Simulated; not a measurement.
**RbI (SMILES [Rb][I]): methods side by side**

RbI: 2 atoms, total charge 0, spin state singlet. As SMILES, `[Rb][I]`. Geometry: the measured bond length.

```xyz
2

Rb    0.0000    0.0000    0.0000
I     0.0000    0.0000    3.1769
```

Quantity: the energy change with the Rb1–I2 bond stretched from 3.177 to 3.971 Å, in eV. The values are calculated.

```csv
level,kind,program,value (eV),less FCI/STO-3G,CPU time (all runs)
HF/STO-3G (restricted),Hartree–Fock,unnamed code,1.21,-0.04,1.5 s
SVWN5/STO-3G (restricted),LDA,unnamed code,1.27,+0.02,3.8 s
revPBE/STO-3G (restricted),GGA,unnamed code,1.07,-0.18,6 s
wB97M-V/STO-3G (restricted),range-separated hybrid,unnamed code,1.35,+0.10,75 s
RPA@PBE/STO-3G (restricted),RPA,unnamed code,1.18,-0.07,8.4 s
MP2/STO-3G (restricted),perturbation theory,unnamed code,1.25,0.00,1.8 s
CCSD/STO-3G (restricted),coupled cluster or CI,unnamed code,1.25,0.00,2 s
CCSDT(Q)/STO-3G (restricted),coupled cluster or CI,unnamed code,1.25,0.00,4.2 s
FCI/STO-3G,exact in the basis,unnamed code,1.25,0.00,12 s
```

FCI/STO-3G is exact within its basis and frozen core, so for wave-function methods in that basis the difference is their error; functionals converge differently with the basis, so for them it is only a difference. All-electron rows without a relativistic Hamiltonian named are non-relativistic. The first shape isn't each level's own minimum. The values span 1.07 to 1.35 eV. All rows use very small basis sets, so none should be taken for the real molecule's value. In the correlated wave-function rows the outer d shell of I is correlated, in sets not made for it. CPU times are rough (shared hosts).

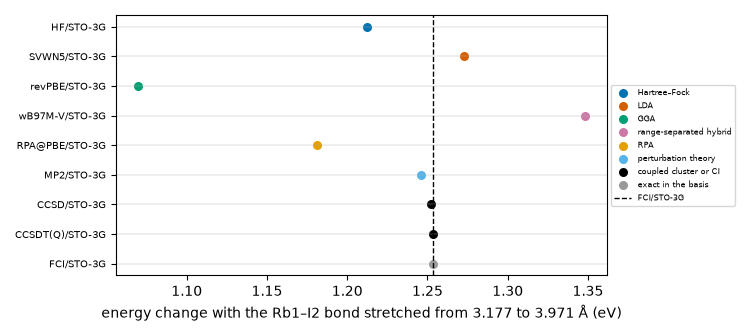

The values of the table, level by level.

Hardware for the timed runs behind this: one thread of Arm Neoverse V1. The machines were shared with other jobs. The program was a development build.
